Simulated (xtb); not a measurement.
**CH6FGaSi (SMILES F[SiH2][CH2][GaH2]): GFN0-xTB**

Aim: the vertical singlet–triplet gap of CH6FGaSi at GFN0-xTB, from 2 runs. 

The results are computed with xtb 6.7.1.

16 further runs of the same task are left out: 16 set aside as unsound or not needed.

## (1) The structure to begin with

The species is CH6FGaSi (10 atoms), meant as a singlet with charge 0. SMILES: `F[SiH2][CH2][GaH2]`. The shape comes from GFN2-xTB, which is rough for such elements, and wasn't checked as a minimum. This is one conformer, not always the lowest.

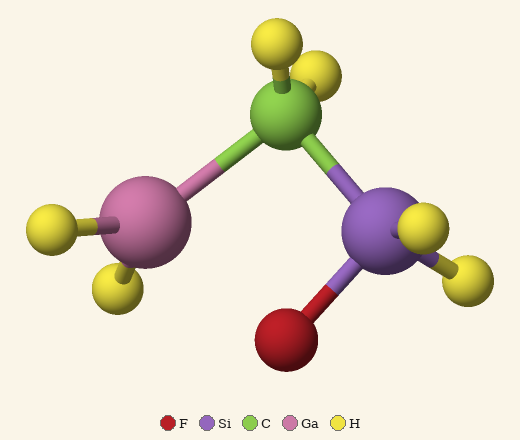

The structure, seen from a chosen angle (fluorine red, silicon purple, carbon green, gallium pink, hydrogen yellow).

## (2) Energy and gradient at GFN0-xTB

xcontrol reads:

```
$chrg 0
$spin 0
$end
```

coord reads:

```
$coord
     -2.634864032827      0.911414909907      1.334675767301  f
     -0.778869519526      2.282751364025     -0.918255718478  si
      1.659047256593     -0.293550056199     -1.172480574024  c
      0.072055257132     -2.458004564823      1.650694667122  ga
     -2.622391840404      2.583463482237     -2.940224877305  h
     -0.094920943240      4.618112703360      0.368194238122  h
      3.571223327579      0.395330705272     -0.811901932184  h
      1.675450079354     -1.168757813559     -3.043025978485  h
     -1.748015562540     -4.712769084943      1.059021417502  h
      0.901285977879     -2.158029439800      4.473284093169  h
$end
```

Started as:

```console
xtb coord --grad --json --input xcontrol --gfn 0 | tee coord.out
```

The program printed:

```text
* xtb version 6.7.1
[...]
          :  # basis functions                  40          :
[...]
          :  # electrons                        24          :
[...]
 Zeroth order Hamiltonian       ...        0 min,  0.000 sec ( 11.014%)
[...]
         ::                     SUMMARY                     ::
         :::::::::::::::::::::::::::::::::::::::::::::::::::::
         :: total energy             -12.445576096042 Eh    ::
         :: gradient norm              0.022890270960 Eh/a0 ::
         :: HOMO-LUMO gap              4.730959367518 eV    ::
         ::.................................................::
         :: H0 energy                -12.443086406653 Eh    ::
         :: repulsion energy           0.092437981069 Eh    ::
         :: electrostat energy        -0.092551475593 Eh    ::
         :: -> Gsolv                   0.000000000000 Eh    ::
         ::    -> Gsasa                0.000000000000 Eh    ::
         ::    -> Gshift               0.000000000000 Eh    ::
         :: dispersion energy         -0.002376194865 Eh    ::
         :: short-range corr.         -0.000000000000 Eh    ::
         :: add. restraining           0.000000000000 Eh    ::
         :: total charge               0.000000000000 e     ::
         :::::::::::::::::::::::::::::::::::::::::::::::::::::
[...]
        12        2.0000           -0.4200256             -11.4295 (HOMO)
        13                         -0.2461660              -6.6985 (LUMO)
[...]
     #   Z          covCN         q      C6AA      α(0)
     1   9 f        1.116    -0.285    12.194     4.021
     2  14 si       3.891     0.532   135.920    21.521
     3   6 c        3.573    -0.584    39.897     9.270
     4  31 ga       3.536     0.466   241.558    34.035
     5   1 h        0.920    -0.120     6.323     3.933
     6   1 h        0.920    -0.121     6.357     3.943
     7   1 h        0.924     0.128     1.551     1.948
     8   1 h        0.924     0.128     1.548     1.946
     9   1 h        0.902    -0.072     4.684     3.386
    10   1 h        0.902    -0.072     4.674     3.383
[...]
          | TOTAL ENERGY              -12.445576096042 Eh   |
          | GRADIENT NORM               0.022890270960 Eh/α |
          | HOMO-LUMO GAP               4.730959367518 eV   |
           -------------------------------------------------
[...]
```

Standard error:

```text
normal termination of xtb
```

It took 0.043 s on 1 thread of Intel Xeon Platinum 8259CL at 2.50GHz (Skylake/Cascade Lake), shared host.

## (3) The triplet, same level

start.xyz reads:

```xyz
10

F     -1.39431     0.48230     0.70628
Si    -0.41216     1.20798    -0.48592
C      0.87793    -0.15534    -0.62045
Ga     0.03813    -1.30072     0.87351
H     -1.38771     1.36711    -1.55590
H     -0.05023     2.44380     0.19484
H      1.88981     0.20920    -0.42964
H      0.88661    -0.61848    -1.61030
H     -0.92501    -2.49389     0.56041
H      0.47694    -1.14198     2.36716
```

Started as:

```console
xtb start.xyz --grad --chrg 0 -u 2 --gfn0 > out.txt 2> xtb.err
```

The program printed:

```text
* xtb version 6.7.1
[...]
[WARNING] Please study the warnings concerning your input carefully
-1- prog_main_parseArguments: The use of '--gfn0' is discouraged, please use '--gfn 0' next time
########################################################################
[...]
          :  # basis functions                  40          :
[...]
          :  # electrons                        24          :
[...]
 Zeroth order Hamiltonian       ...        0 min,  0.000 sec ( 10.552%)
[...]
         ::                     SUMMARY                     ::
         :::::::::::::::::::::::::::::::::::::::::::::::::::::
         :: total energy             -12.271716703997 Eh    ::
         :: gradient norm              0.100254808639 Eh/a0 ::
         :: HOMO-LUMO gap              1.019743141764 eV    ::
         ::.................................................::
         :: H0 energy                -12.269227014610 Eh    ::
         :: repulsion energy           0.092437981072 Eh    ::
         :: electrostat energy        -0.092551475593 Eh    ::
         :: -> Gsolv                   0.000000000000 Eh    ::
         ::    -> Gsasa                0.000000000000 Eh    ::
         ::    -> Gshift               0.000000000000 Eh    ::
         :: dispersion energy         -0.002376194865 Eh    ::
         :: short-range corr.         -0.000000000000 Eh    ::
         :: add. restraining           0.000000000000 Eh    ::
         :: total charge              -0.000000000000 e     ::
         :::::::::::::::::::::::::::::::::::::::::::::::::::::
[...]
        13        1.0000           -0.2461660              -6.6985 (HOMO)
        14                         -0.2086912              -5.6788 (LUMO)
[...]
     #   Z          covCN         q      C6AA      α(0)
     1   9 F        1.116    -0.285    12.194     4.021
     2  14 Si       3.891     0.532   135.920    21.521
     3   6 C        3.573    -0.584    39.897     9.270
     4  31 Ga       3.536     0.466   241.558    34.035
     5   1 H        0.920    -0.120     6.323     3.933
     6   1 H        0.920    -0.121     6.357     3.943
     7   1 H        0.924     0.128     1.551     1.948
     8   1 H        0.924     0.128     1.548     1.946
     9   1 H        0.902    -0.072     4.684     3.386
    10   1 H        0.902    -0.072     4.674     3.383
[...]
          | TOTAL ENERGY              -12.271716703997 Eh   |
          | GRADIENT NORM               0.100254808639 Eh/α |
          | HOMO-LUMO GAP               1.019743141764 eV   |
           -------------------------------------------------
[...]
```

Standard error:

```text
normal termination of xtb
```

Wall time 0.043 s (1 thread of Intel Xeon Platinum 8259CL at 2.50GHz (Skylake/Cascade Lake), shared host).

## (4) What came out

At GFN0-xTB:

```
                                        quantity         value
                           singlet: total energy  -12.44558 Eh
                          singlet: dipole moment        3.67 D
                            singlet: HOMO energy     -11.43 eV
                            singlet: LUMO energy      -6.70 eV
                          singlet: HOMO–LUMO gap       4.73 eV
                      singlet: dispersion energy  -6.24 kJ/mol
               singlet: largest force on an atom    0.674 eV/Å
         singlet: mean polarisability (D4 model)    87.4 bohr³
                           triplet: total energy  -12.27172 Eh
                          triplet: dipole moment        7.41 D
            triplet: HOMO energy (partly filled)      -6.70 eV
                            triplet: LUMO energy      -5.68 eV
                      triplet: dispersion energy  -6.24 kJ/mol
               triplet: largest force on an atom    4.037 eV/Å
         triplet: mean polarisability (D4 model)    87.4 bohr³
vertical energy of the triplet above the singlet      4.731 eV
```

**Reading.** The method runs without spin polarisation, so open shells lack the exchange term that lowers high spin: such gaps come out too high and can have the wrong sign. The largest force (singlet) is 0.67 eV/Å: the shape isn't a stationary point for this species at this level. At this shape the triplet lies 4.73 eV (456 kJ/mol) above the singlet.
